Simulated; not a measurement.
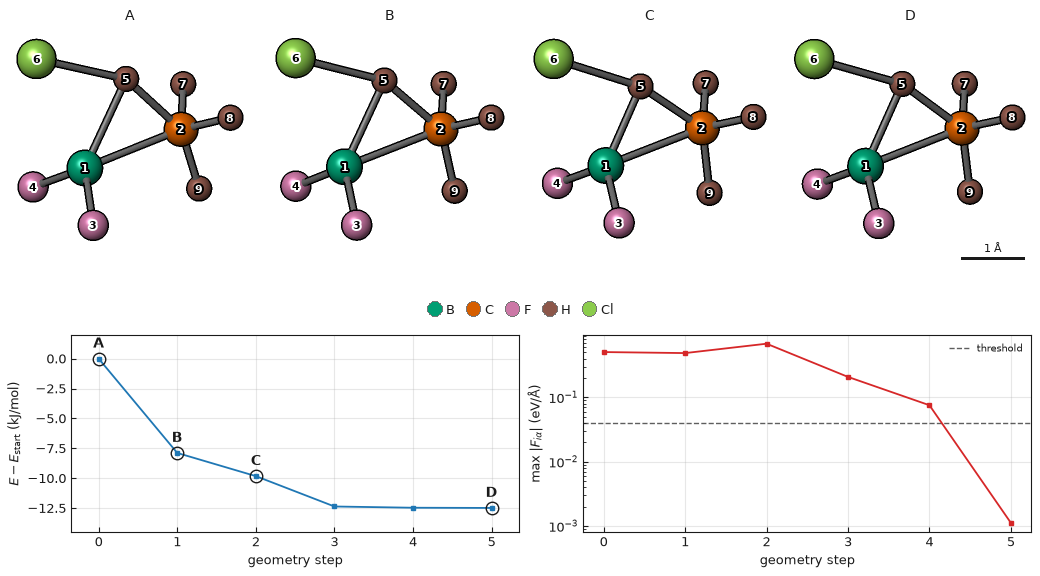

Frames of a constrained relaxation of CH₄BClF₂, marked on the history of the run. A ball-and-stick model, seen at a tilt.

The reaction that was planned forms B1–Cl6, C2–H5 and breaks B1–C2, H5–Cl6 (atoms numbered from 1 in input order).

The calculation used RKS PBE0-D4/def2-SVP.

Input file:
```yaml
crystal:
  periodic: [false, false, false]
  atoms:
    - {symbol: B, position_ang: [-0.433400, -0.731300, 0.257300]}
    - {symbol: C, position_ang: [0.053400, 0.862300, -0.268800]}
    - {symbol: F, position_ang: [-1.119000, -1.389800, -0.674200]}
    - {symbol: F, position_ang: [-0.949500, -0.732900, 1.484200]}
    - {symbol: H, position_ang: [0.982200, -0.117600, -0.038300]}
    - {symbol: Cl, position_ang: [1.462000, -1.659900, 0.392100]}
    - {symbol: H, position_ang: [0.578300, 1.526600, 0.418800]}
    - {symbol: H, position_ang: [0.397000, 0.993100, -1.294800]}
    - {symbol: H, position_ang: [-0.971100, 1.249600, -0.276300]}
basis:
  gaussian: {orbitals: def2-SVP}
hamiltonian: {xc: pbe0, dispersion: d4}
relax: {f_tol: 0.04, max_steps: 150, escape_saddle: false, constraints: [{distance: [0, 5]}, {distance: [1, 4]}, {distance: [0, 1]}, {distance: [4, 5]}]}
```

Launched with:
```bash
dft run in.yaml --threads 4 --pin off --events-out ev --progress --plain --max-ram 9574MiB
```

Question: Describe the path.

Answer: After 5 geometry steps the energy has fallen by 12.5 kJ/mol. Largest force component left free by the constraints: 0.51 eV/Å at the start, 0.0011 eV/Å at the end. The atom that moves furthest after the best rigid fit is H9 (0.17 Å). Largest moves by element: H 0.17 Å, F 0.10 Å, Cl 0.04 Å, B 0.03 Å, C 0.02 Å. Among the contacts that change: B1–H5 1.571 → 1.442 Å, C2–H7 1.091 → 1.098 Å, C2–H9 1.095 → 1.102 Å. Among the angles between lasting bonds that change: H5–C2–H9 152.7° → 137.7°, B1–C2–H9 93.7° → 84.3°, C2–H5–Cl6 153.9° → 162.1°. The run took 14 s on 4 threads of Intel Xeon @ 2.70GHz (shared host). From step 0 to 1: H9 moves most (0.08 Å), energy −7.89 kJ/mol. From step 1 to 2: H5 moves most (0.11 Å), energy −1.94 kJ/mol. From step 2 to 5: H5 moves most (0.05 Å), energy −2.66 kJ/mol.

```json
{"step": "0", "E − E(0), kJ/mol": "0.00", "largest force component, eV/Å": "0.5064"}
{"step": "1", "E − E(0), kJ/mol": "-7.89", "largest force component, eV/Å": "0.4883"}
{"step": "2", "E − E(0), kJ/mol": "-9.82", "largest force component, eV/Å": "0.6830"}
{"step": "3", "E − E(0), kJ/mol": "-12.36", "largest force component, eV/Å": "0.2081"}
{"step": "4", "E − E(0), kJ/mol": "-12.47", "largest force component, eV/Å": "0.0755"}
{"step": "5", "E − E(0), kJ/mol": "-12.48", "largest force component, eV/Å": "0.0011"}
```
